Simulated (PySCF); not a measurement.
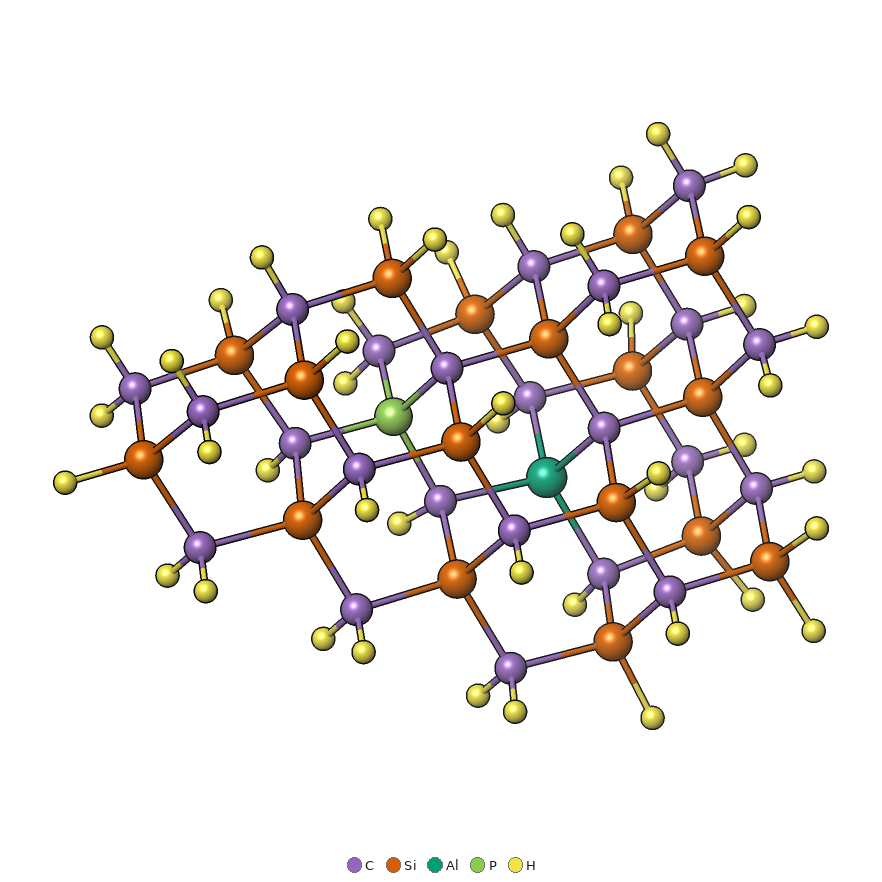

Computed geometry: GFN2-xTB optimisation. No frequency run is at hand to confirm it as a minimum. Level of theory: PBE0/def2-SVP, gas phase (PySCF 2.14.0). Excitations: vertical, Tamm–Dancoff approximation.

Predict the main results.

The species is C₂₃H₄₆AlPSi₁₇.
- dipole moment: 8.44 D
- HOMO energy (Kohn–Sham orbital): −6.30 eV
- LUMO energy (Kohn–Sham orbital): −0.55 eV
- HOMO–LUMO gap: 5.75 eV
- mean static polarisability: 602.5 bohr³
- lowest vertical singlet excitation: 5.00 eV
- its oscillator strength: 0.001

The geometry is semi-empirical. Around Al, P, Si such bond lengths and angles can be off by a tenth of an ångström or more and by several degrees, and values that hang on the shape move with them.

Run time: the PySCF run behind this (88 atoms in its input) needed 5.2 min of wall time on 8 threads of AMD EPYC 9R45, with a peak memory of 7.3 GiB. The host was shared with other jobs.
